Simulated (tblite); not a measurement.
## C$_{2}$H$_{6}$ClFGeS: geometry relaxation

System: C$_{2}$H$_{6}$ClFGeS, SMILES C[S][Ge]([CH3])([F])[Cl].
Method: IPEA1-xTB, R-SCC (tblite 0.8.0).

The geometry: force field.

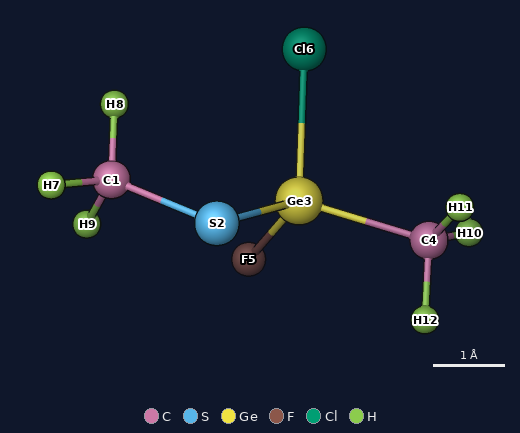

*The structure as given in the input (ball-and-stick view, seen at a tilt; atoms are numbered from 1 in the order of the input). Sticks mark near contacts.*

Results in brief:

```tsv
quantity	value
outcome	converged
total energy	−24.129124 hartree
largest force	0.047 eV/Å
dipole moment	3.25 D
hardware	1 thread of Intel Xeon (Sapphire Rapids), 64 GiB of memory available, shared host
wall time	1.1 s
peak memory	0.11 GiB
```

Remarks:

Settings chosen away from the usual ones: max_iter.

The input (xtb_job.py):
```python
"""IPEA1-xTB geometry optimisation with ASE"""
import json
import numpy as np
from ase import Atom, Atoms
from tblite.ase import TBLite
from ase.units import kcal, mol as mol_
from ase.units import Debye
from ase.optimize import BFGSLineSearch

system = Atoms([
    Atom("C", (-0.810700, 1.958400, 1.002800)),
    Atom("S", (-0.831500, 0.220300, 1.360300)),
    Atom("Ge", (0.298500, -0.293400, -0.481800)),
    Atom("C", (0.568100, -2.217300, -0.597200)),
    Atom("F", (-0.499600, 0.303100, -1.908400)),
    Atom("Cl", (2.309200, 0.595300, -0.359100)),
    Atom("H", (-1.389300, 2.531100, 1.797300)),
    Atom("H", (0.213300, 2.421700, 0.945400)),
    Atom("H", (-1.367200, 2.200900, 0.065300)),
    Atom("H", (1.073100, -2.490200, -1.480200)),
    Atom("H", (1.011000, -2.612400, 0.324500)),
    Atom("H", (-0.497900, -2.672500, -0.634800)),
])
start = system.get_positions()

system.calc = TBLite(method="IPEA1-xTB", charge=0, max_iterations=100, verbosity=0)
opt = BFGSLineSearch(system, trajectory="opt.traj", logfile="-")
done = opt.run(fmax=0.05, steps=500)
print("converged:", done, "after", opt.nsteps, "steps")
print(f"Potential energy: {system.get_potential_energy() / (kcal / mol_):.6f} kcal/mol")
print(f"Dipole: {np.linalg.norm(system.get_dipole_moment()) / Debye:.4f} D")
for a, q in zip(system, system.get_charges()):
    print(f"{a.symbol}{a.index + 1} {q:+.4f}")
print("Final positions (angstrom):")
for a in system:
    print(f"{a.symbol:<2} {a.x:12.6f} {a.y:12.6f} {a.z:12.6f}")
print(f"largest displacement {np.linalg.norm(system.positions - start, axis=1).max():.4f} angstrom")
json.dump(dict(energy=system.get_potential_energy(), forces=system.get_forces().tolist(), dipole=system.get_dipole_moment().tolist(), charges=system.get_charges().tolist(),
               symbols=system.get_chemical_symbols(), start=start.tolist(), final=system.positions.tolist(), success=bool(done)), open("results.json", "w"))
```

Launched with:
```bash
python xtb_job.py
```

Output:
```
Step[ FC]     Time          Energy          fmax
BFGSLineSearch:    0[  0] 18:18:26     -655.960465       4.1188
BFGSLineSearch:    1[  2] 18:18:26     -656.336128       1.1739
BFGSLineSearch:    2[  4] 18:18:26     -656.436525       0.6641
BFGSLineSearch:    3[  6] 18:18:26     -656.478084       0.4968
BFGSLineSearch:    4[  8] 18:18:26     -656.504842       0.6924
BFGSLineSearch:    5[ 10] 18:18:26     -656.525378       0.4105
BFGSLineSearch:    6[ 12] 18:18:26     -656.539477       0.4035
BFGSLineSearch:    7[ 14] 18:18:26     -656.551139       0.3505
BFGSLineSearch:    8[ 16] 18:18:26     -656.558713       0.1830
BFGSLineSearch:    9[ 18] 18:18:26     -656.563320       0.2780
BFGSLineSearch:   10[ 20] 18:18:26     -656.569563       0.1608
BFGSLineSearch:   11[ 22] 18:18:26     -656.571619       0.2411
BFGSLineSearch:   12[ 24] 18:18:26     -656.575535       0.1586
BFGSLineSearch:   13[ 25] 18:18:26     -656.578664       0.2425
BFGSLineSearch:   14[ 26] 18:18:26     -656.584900       0.0821
BFGSLineSearch:   15[ 27] 18:18:26     -656.586910       0.0468
converged: True after 15 steps
Potential energy: -15141.253963 kcal/mol
Dipole: 3.2549 D
C1 -0.0129
S2 -0.0641
Ge3 +0.0655
C4 -0.0426
F5 -0.2511
Cl6 -0.0632
H7 +0.0574
H8 +0.0514
H9 +0.0492
H10 +0.0654
H11 +0.0751
H12 +0.0699
Final positions (angstrom):
C     -0.869995     2.136340     0.999154
S     -0.793677     0.331078     1.334743
Ge     0.375201    -0.405723    -0.325201
C      0.534685    -2.305620    -0.615252
F     -0.433566     0.249413    -1.766024
Cl     2.252911     0.554588    -0.427244
H     -1.423717     2.552257     1.834689
H      0.136012     2.550175     0.958082
H     -1.395726     2.315417     0.064472
H      1.101373    -2.500470    -1.533152
H      1.054217    -2.780483     0.226377
H     -0.460718    -2.751972    -0.716543
largest displacement 0.2074 angstrom
```

Trajectory as extended XYZ (Å, eV, eV/Å), 16 frames, from step=0 to step=15:
```
12
Properties=species:S:1:pos:R:3:forces:R:3 step=0 energy=-655.96046
C    -0.8107    1.9584    1.0028   -0.9671   3.9987   0.1993
S    -0.8315    0.2203    1.3603    0.7315  -1.0289  -1.0501
Ge    0.2985   -0.2934   -0.4818    0.9481  -0.6335   1.5126
C     0.5681   -2.2173   -0.5972   -3.3617   0.1541   1.1910
F    -0.4996    0.3031   -1.9084    0.1682   0.1515   0.2566
Cl    2.3092    0.5953   -0.3591   -1.2861  -0.2673  -0.2600
H    -1.3893    2.5311    1.7973    1.0270  -1.2029  -0.8926
H     0.2133    2.4217    0.9454   -1.1029  -0.8176   0.0764
H    -1.3672    2.2009    0.0653    0.6832  -0.4460   0.5900
H     1.0731   -2.4902   -1.4802    1.0581  -0.7052  -1.3469
H     1.0110   -2.6124    0.3245    0.3491   0.1044  -0.1682
H    -0.4979   -2.6725   -0.6348    1.7525   0.6926  -0.1081
12
Properties=species:S:1:pos:R:3:forces:R:3 step=1 energy=-656.33613
C    -0.8247    2.0162    1.0057    0.0291   0.3087  -0.3020
S    -0.8209    0.2054    1.3451    0.4289   0.4272  -0.8158
Ge    0.3122   -0.3025   -0.4599    0.6465  -0.2720   0.9414
C     0.5195   -2.2151   -0.5800    0.5228  -0.1744  -0.8508
F    -0.4972    0.3053   -1.9047    0.2558   0.0656   0.4133
Cl    2.2906    0.5914   -0.3629   -1.0166  -0.2212  -0.2326
H    -1.3745    2.5137    1.7844   -0.1340   0.0329   0.6075
H     0.1974    2.4099    0.9465   -0.2938  -0.1854   0.0359
H    -1.3573    2.1945    0.0738    0.1202  -0.0096  -0.1961
H     1.0884   -2.5004   -1.4997   -0.3493   0.0519   0.7809
H     1.0160   -2.6109    0.3221    0.0761   0.1653  -0.2631
H    -0.4726   -2.6625   -0.6364   -0.2859  -0.1891  -0.1185
12
Properties=species:S:1:pos:R:3:forces:R:3 step=2 energy=-656.43652
C    -0.8271    2.0384    0.9978   -0.4092  -0.4212   0.2632
S    -0.8063    0.2141    1.3184   -0.0457   0.5993  -0.0703
Ge    0.3337   -0.3124   -0.4281    0.3135  -0.4439   0.0211
C     0.5231   -2.2195   -0.6001   -0.1940  -0.0003   0.6351
F    -0.4893    0.3077   -1.8921    0.2840   0.0173   0.4686
Cl    2.2574    0.5843   -0.3703   -0.3315   0.0576  -0.1785
H    -1.3748    2.5106    1.7987   -0.0759   0.0050   0.3515
H     0.1853    2.4019    0.9478    0.4300   0.2418  -0.0306
H    -1.3516    2.1927    0.0702   -0.1435   0.2142  -0.5058
H     1.0820   -2.5013   -1.4820    0.3205  -0.2735  -0.4070
H     1.0194   -2.6059    0.3140   -0.0182   0.1424  -0.4000
H    -0.4748   -2.6655   -0.6401   -0.1298  -0.1388  -0.1472
12
Properties=species:S:1:pos:R:3:forces:R:3 step=3 energy=-656.47808
C    -0.8381    2.0377    1.0009    0.1424   0.2107  -0.1781
S    -0.8013    0.2320    1.3057   -0.2115   0.1486   0.2519
Ge    0.3502   -0.3272   -0.4145   -0.1118  -0.1871  -0.1606
C     0.5195   -2.2213   -0.5929   -0.1591  -0.2828  -0.3762
F    -0.4793    0.3091   -1.8756    0.2604  -0.0196   0.4038
Cl    2.2357    0.5827   -0.3777    0.1634   0.2385  -0.1553
H    -1.3767    2.5093    1.8129   -0.0409  -0.0593   0.1332
H     0.1906    2.4043    0.9476   -0.2318   0.0829   0.0157
H    -1.3527    2.1971    0.0566   -0.0010   0.2093  -0.0194
H     1.0873   -2.5083   -1.4848    0.0201  -0.0871   0.0100
H     1.0203   -2.6003    0.3011    0.2061  -0.1474   0.1619
H    -0.4787   -2.6700   -0.6452   -0.0362  -0.1067  -0.0870
12
Properties=species:S:1:pos:R:3:forces:R:3 step=4 energy=-656.50484
C    -0.8391    2.0474    0.9951   -0.3682   0.3324   0.0882
S    -0.8083    0.2504    1.3097    0.0251  -0.2108  -0.0244
Ge    0.3555   -0.3458   -0.4136   -0.2383   0.1221   0.2848
C     0.5083   -2.2355   -0.6043    0.5998  -0.3058   0.1618
F    -0.4606    0.3090   -1.8460    0.0977   0.0566   0.1327
Cl    2.2297    0.5930   -0.3897    0.1553   0.1526  -0.1199
H    -1.3795    2.5054    1.8278    0.1529  -0.1398  -0.3115
H     0.1836    2.4100    0.9481    0.0415   0.2032  -0.0076
H    -1.3535    2.2098    0.0468    0.0424   0.2117   0.1788
H     1.0924   -2.5174   -1.4874   -0.0585  -0.0900  -0.0209
H     1.0306   -2.6037    0.3002   -0.1401  -0.0432  -0.2705
H    -0.4823   -2.6778   -0.6526   -0.3095  -0.2891  -0.0913
12
Properties=species:S:1:pos:R:3:forces:R:3 step=5 energy=-656.52538
C    -0.8498    2.0637    0.9933    0.2308  -0.1083  -0.0768
S    -0.8131    0.2590    1.3124    0.0589  -0.1419  -0.1018
Ge    0.3533   -0.3571   -0.4058   -0.0055   0.0380   0.4088
C     0.5146   -2.2543   -0.6080   -0.1325  -0.0015   0.0709
F    -0.4435    0.3105   -1.8197   -0.0568   0.1188  -0.0963
Cl    2.2293    0.6050   -0.4022    0.0212   0.0307  -0.0728
H    -1.3776    2.4986    1.8310   -0.1257   0.1386  -0.0182
H     0.1795    2.4198    0.9483   -0.1112   0.1744   0.0041
H    -1.3530    2.2252    0.0439   -0.0947   0.2342   0.0809
H     1.0953   -2.5269   -1.4907    0.0158  -0.1326  -0.1456
H     1.0348   -2.6074    0.2923   -0.0270  -0.2435  -0.0192
H    -0.4929   -2.6911   -0.6607    0.2265  -0.1068  -0.0341
12
Properties=species:S:1:pos:R:3:forces:R:3 step=6 energy=-656.53948
C    -0.8461    2.0670    0.9885   -0.3200   0.0462   0.2413
S    -0.8144    0.2599    1.3103   -0.0908   0.0600   0.1354
Ge    0.3514   -0.3632   -0.3833    0.3107  -0.1418  -0.0485
C     0.5147   -2.2673   -0.6081   -0.0312   0.2022  -0.2471
F    -0.4343    0.3167   -1.8057   -0.0722   0.0699  -0.0639
Cl    2.2304    0.6148   -0.4139   -0.1068  -0.0751  -0.0174
H    -1.3827    2.5011    1.8335    0.0843  -0.0329  -0.3005
H     0.1726    2.4348    0.9486    0.1530   0.1776  -0.0102
H    -1.3575    2.2465    0.0446   -0.0324   0.1169   0.1148
H     1.0975   -2.5391   -1.4988   -0.1271  -0.0074   0.0970
H     1.0365   -2.6208    0.2861    0.0303  -0.3213   0.1018
H    -0.4911   -2.7054   -0.6678    0.2022  -0.0944  -0.0027
12
Properties=species:S:1:pos:R:3:forces:R:3 step=7 energy=-656.55114
C    -0.8517    2.0698    0.9911    0.1665   0.1693  -0.1449
S    -0.8182    0.2630    1.3127   -0.0911   0.1018   0.1427
Ge    0.3587   -0.3723   -0.3663    0.2493  -0.0036  -0.2463
C     0.5147   -2.2723   -0.6161    0.1799  -0.0109   0.2470
F    -0.4286    0.3238   -1.7958   -0.0475  -0.0056   0.0221
Cl    2.2283    0.6208   -0.4241   -0.0994  -0.1106   0.0260
H    -1.3850    2.5026    1.8276   -0.0896   0.0803   0.0317
H     0.1714    2.4526    0.9486   -0.1751  -0.0218   0.0262
H    -1.3624    2.2678    0.0481    0.0000  -0.0117   0.1508
H     1.0953   -2.5492   -1.5020   -0.0343   0.0269  -0.0227
H     1.0388   -2.6412    0.2841   -0.1386  -0.1519  -0.2216
H    -0.4842   -2.7203   -0.6737    0.0799  -0.0622  -0.0110
12
Properties=species:S:1:pos:R:3:forces:R:3 step=8 energy=-656.55871
C    -0.8505    2.0765    0.9887   -0.0362   0.0604   0.1049
S    -0.8232    0.2678    1.3182    0.0971   0.0901  -0.1175
Ge    0.3705   -0.3783   -0.3623   -0.0951   0.1297  -0.0604
C     0.5198   -2.2759   -0.6143   -0.0286  -0.1349   0.0043
F    -0.4263    0.3282   -1.7888   -0.0246  -0.0632   0.0603
Cl    2.2242    0.6216   -0.4300    0.0400  -0.0551   0.0392
H    -1.3891    2.5059    1.8247   -0.0510   0.0797   0.0426
H     0.1655    2.4634    0.9493    0.0396   0.0132   0.0162
H    -1.3656    2.2812    0.0548   -0.0624  -0.0380  -0.0590
H     1.0929   -2.5549   -1.5048    0.0132   0.0662  -0.0203
H     1.0363   -2.6588    0.2765    0.0096  -0.1819  -0.0181
H    -0.4775   -2.7316   -0.6779    0.0985   0.0338   0.0077
12
Properties=species:S:1:pos:R:3:forces:R:3 step=9 energy=-656.56332
C    -0.8520    2.0839    0.9926   -0.0800   0.0519  -0.1395
S    -0.8213    0.2753    1.3155    0.0814   0.0510  -0.0616
Ge    0.3729   -0.3752   -0.3630   -0.1206  -0.1917  -0.0100
C     0.5223   -2.2850   -0.6137    0.0813   0.2632   0.0371
F    -0.4262    0.3276   -1.7815   -0.0477  -0.0464  -0.0166
Cl    2.2235    0.6190   -0.4315    0.1259  -0.0098   0.0319
H    -1.3940    2.5118    1.8249   -0.0627   0.0990   0.1162
H     0.1640    2.4706    0.9505    0.0224   0.0297   0.0274
H    -1.3705    2.2872    0.0559    0.0251  -0.0523   0.0649
H     1.0916   -2.5548   -1.5068    0.0787   0.0422  -0.0913
H     1.0353   -2.6788    0.2710    0.0797  -0.1682   0.0603
H    -0.4687   -2.7369   -0.6800   -0.1836  -0.0685  -0.0188
12
Properties=species:S:1:pos:R:3:forces:R:3 step=10 energy=-656.56956
C    -0.8574    2.0971    0.9926    0.0706   0.0266   0.1420
S    -0.8152    0.2869    1.3092   -0.0044   0.0375   0.0690
Ge    0.3718   -0.3786   -0.3638    0.0069  -0.1509   0.0468
C     0.5277   -2.2866   -0.6120    0.0560  -0.0595   0.0442
F    -0.4281    0.3251   -1.7727   -0.0601  -0.0458  -0.0994
Cl    2.2271    0.6151   -0.4322    0.0882  -0.0352   0.0196
H    -1.4025    2.5231    1.8291    0.0413   0.0126  -0.0232
H     0.1625    2.4810    0.9533   -0.1079   0.0398   0.0155
H    -1.3759    2.2930    0.0604   -0.0552   0.0245  -0.1164
H     1.0930   -2.5529   -1.5128    0.0340   0.0962   0.0177
H     1.0372   -2.7120    0.2664    0.0243   0.0194  -0.0886
H    -0.4635   -2.7462   -0.6834   -0.0935   0.0349  -0.0271
12
Properties=species:S:1:pos:R:3:forces:R:3 step=11 energy=-656.57162
C    -0.8571    2.1026    0.9966   -0.1524  -0.0509  -0.1797
S    -0.8131    0.2915    1.3088   -0.0018   0.0170   0.0868
Ge    0.3718   -0.3839   -0.3624    0.0401  -0.0009   0.0535
C     0.5301   -2.2887   -0.6111   -0.0307  -0.1650   0.0109
F    -0.4304    0.3231   -1.7726   -0.0299  -0.0759  -0.0664
Cl    2.2306    0.6127   -0.4319    0.0218  -0.0717   0.0154
H    -1.4042    2.5272    1.8298    0.0023   0.0388   0.0500
H     0.1588    2.4854    0.9546    0.0412   0.1021   0.0157
H    -1.3791    2.2955    0.0588    0.0669  -0.0001   0.1017
H     1.0943   -2.5496   -1.5142    0.0297   0.0911   0.0166
H     1.0389   -2.7228    0.2630    0.0265   0.0443  -0.0788
H    -0.4636   -2.7481   -0.6852   -0.0137   0.0712  -0.0257
12
Properties=species:S:1:pos:R:3:forces:R:3 step=12 energy=-656.57553
C    -0.8636    2.1106    0.9961    0.0545   0.0104   0.0149
S    -0.8092    0.3012    1.3119    0.0175  -0.0343   0.0373
Ge    0.3736   -0.3943   -0.3570    0.0390   0.1430   0.0401
C     0.5313   -2.3001   -0.6099    0.0204   0.0647  -0.0542
F    -0.4365    0.3156   -1.7758    0.0510  -0.1418   0.0496
Cl    2.2383    0.6049   -0.4306   -0.0866  -0.1264   0.0058
H    -1.4071    2.5368    1.8333    0.0053  -0.0142  -0.0300
H     0.1537    2.4985    0.9580   -0.0615   0.0546  -0.0092
H    -1.3824    2.3003    0.0601   -0.0124   0.0257  -0.0081
H     1.0984   -2.5390   -1.5160    0.0171   0.0340  -0.0313
H     1.0440   -2.7417    0.2539    0.0482   0.0060   0.0258
H    -0.4635   -2.7478   -0.6898   -0.0925  -0.0216  -0.0407
12
Properties=species:S:1:pos:R:3:forces:R:3 step=13 energy=-656.57866
C    -0.8684    2.1212    0.9976    0.0195   0.0112   0.0002
S    -0.8028    0.3112    1.3208    0.0339   0.0287  -0.0161
Ge    0.3793   -0.3948   -0.3470   -0.1360  -0.1498   0.0484
C     0.5326   -2.3080   -0.6107   -0.0091   0.0732  -0.0530
F    -0.4392    0.2913   -1.7747    0.0664  -0.1067   0.0717
Cl    2.2411    0.5823   -0.4283    0.0802  -0.0012  -0.0103
H    -1.4106    2.5482    1.8349   -0.0454  -0.0355  -0.0193
H     0.1424    2.5228    0.9614    0.0208   0.0188  -0.0350
H    -1.3883    2.3099    0.0607   -0.0009  -0.0141   0.0337
H     1.1074   -2.5224   -1.5247   -0.1484   0.0303   0.1283
H     1.0559   -2.7670    0.2444   -0.1178   0.0951  -0.1328
H    -0.4722   -2.7496   -0.7002    0.2368   0.0500  -0.0156
12
Properties=species:S:1:pos:R:3:forces:R:3 step=14 energy=-656.58490
C    -0.8700    2.1284    0.9982    0.0200   0.0266   0.0148
S    -0.7963    0.3189    1.3276   -0.0029   0.0764   0.0300
Ge    0.3740   -0.4028   -0.3370    0.0310   0.0083   0.0681
C     0.5328   -2.3042   -0.6128    0.0022  -0.0287  -0.0150
F    -0.4345    0.2635   -1.7672   -0.0064  -0.0116  -0.0227
Cl    2.2470    0.5642   -0.4274    0.0222  -0.0091  -0.0014
H    -1.4159    2.5528    1.8339   -0.0490  -0.0325   0.0097
H     0.1359    2.5423    0.9609    0.0334  -0.0232  -0.0285
H    -1.3924    2.3160    0.0634   -0.0138  -0.0398  -0.0115
H     1.1050   -2.5093   -1.5250   -0.0368   0.0230  -0.0583
H     1.0566   -2.7763    0.2290   -0.0400   0.0328   0.0341
H    -0.4651   -2.7484   -0.7096    0.0398  -0.0223  -0.0191
12
Properties=species:S:1:pos:R:3:forces:R:3 step=15 energy=-656.58691
C    -0.8700    2.1363    0.9991   -0.0241   0.0083   0.0060
S    -0.7937    0.3311    1.3347    0.0296  -0.0339   0.0128
Ge    0.3752   -0.4057   -0.3252    0.0292   0.0184   0.0034
C     0.5347   -2.3056   -0.6152   -0.0357   0.0093  -0.0069
F    -0.4336    0.2494   -1.7660    0.0037   0.0052   0.0179
Cl    2.2529    0.5546   -0.4272   -0.0107  -0.0115   0.0068
H    -1.4237    2.5523    1.8347    0.0126   0.0182  -0.0176
H     0.1360    2.5502    0.9581   -0.0098   0.0037  -0.0015
H    -1.3957    2.3154    0.0645    0.0012  -0.0132  -0.0155
H     1.1014   -2.5005   -1.5332    0.0048   0.0199  -0.0144
H     1.0542   -2.7805    0.2264    0.0132  -0.0040   0.0193
H    -0.4607   -2.7520   -0.7165   -0.0140  -0.0204  -0.0104
```

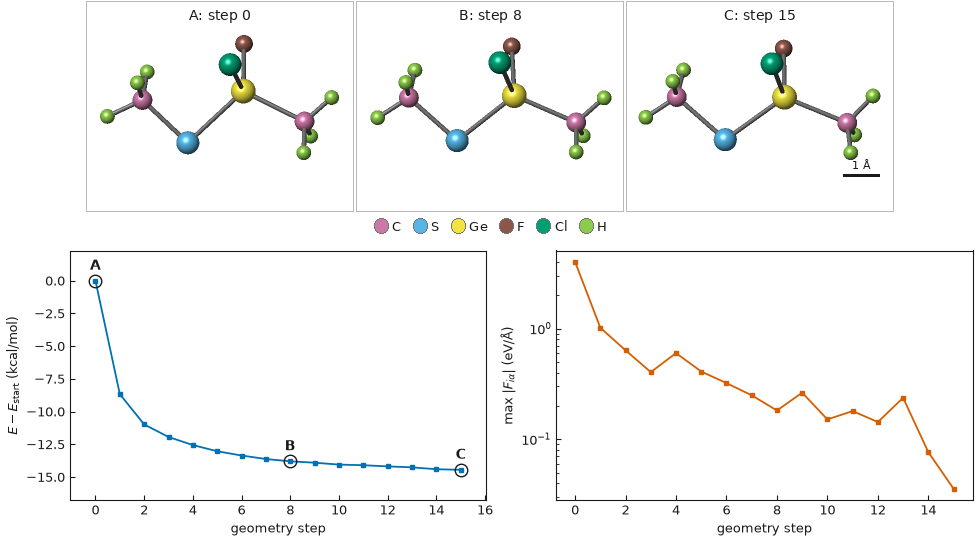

*Frames of the relaxation (ball-and-stick view, seen at a tilt) above the curves, on which the letters mark them (steps are counted from 0).*

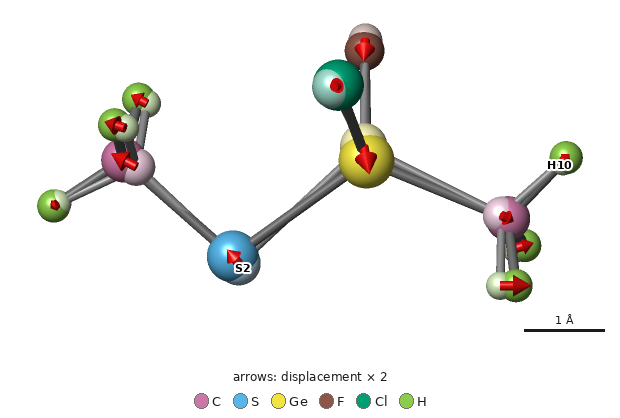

*Start (faint) and end (solid) with the displacements as red arrows, magnified 2 times (ball-and-stick view, seen at a tilt). The two geometries are laid on each other by the best rigid fit.*

Over 15 geometry steps the energy falls by 14.4 kcal/mol. The largest force component goes from 4 to 0.036 eV/Å. The atom that moves furthest after the best rigid fit is Ge3 (0.21 Å). Largest moves by element: Ge 0.21 Å, H 0.20 Å, C 0.19 Å, F 0.17 Å, S 0.12 Å, Cl 0.10 Å. Distances before and after: Ge3–Cl6 2.202 → 2.111 Å, C4–H12 1.160 → 1.096 Å, C1–S2 1.775 → 1.838 Å, S2–Ge3 2.221 → 2.160 Å. Among the angles that change: C1–S2–Ge3 93.1° → 102.5°, S2–Ge3–C4 110.4° → 119.8°, H7–C1–H9 102.9° → 110.6°. (Atoms are counted from 1 in the order of the input.)
